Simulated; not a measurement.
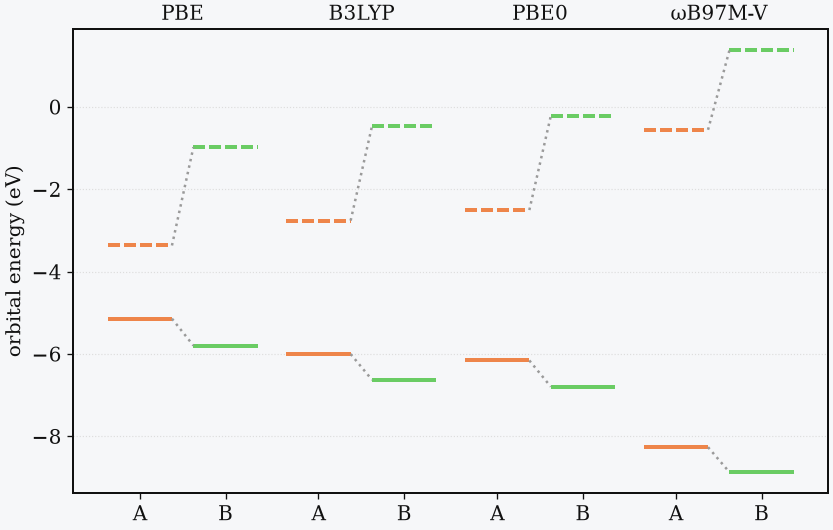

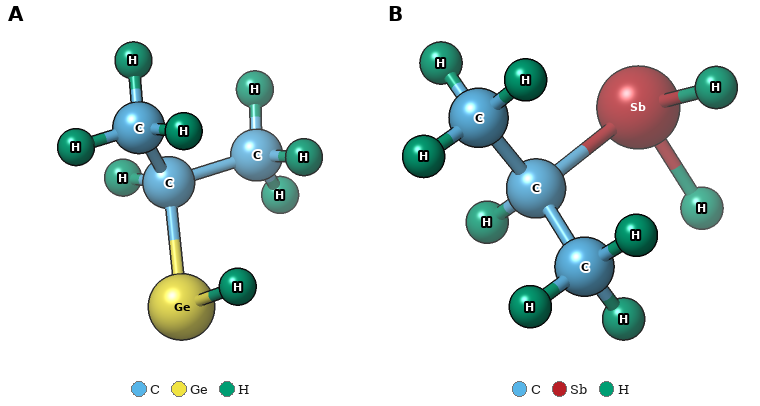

One change: A, C₃H₈Ge (SMILES C[CH](C)[GeH]), becomes B, C₃H₉Sb (SMILES C[CH](C)[SbH2]). GeH on C is replaced by SbH₂. HOMO (solid) and LUMO (dashed) computed in def2-TZVPP at PBE0-D4/def2-TZVP geometries, both minima by their frequencies, gas phase. Empty levels above zero depend strongly on the basis.

Q: What does the change do to HOMO and LUMO?

A: PBE: the HOMO falls by 0.65 eV, the LUMO rises by 2.39 eV, and the separation goes from 1.78 to 4.82 eV. B3LYP: the HOMO falls by 0.63 eV, the LUMO rises by 2.31 eV, and the separation goes from 3.24 to 6.18 eV. PBE0: the HOMO falls by 0.64 eV, the LUMO rises by 2.28 eV, and the separation goes from 3.65 to 6.57 eV. ωB97M-V: the HOMO falls by 0.61 eV, the LUMO rises by 1.93 eV, and the separation goes from 7.71 to 10.25 eV.

Q: Do the functionals agree on the effect?

A: They agree on the direction for both levels; the HOMO shift lies between −0.65 and −0.61 eV and the LUMO shift between 1.93 and 2.39 eV, while the separations themselves differ by up to 5.9 eV between functionals.

Known limits of this run: core potentials past krypton; spin-orbit coupling is left out, and with Sb it can shift these values.
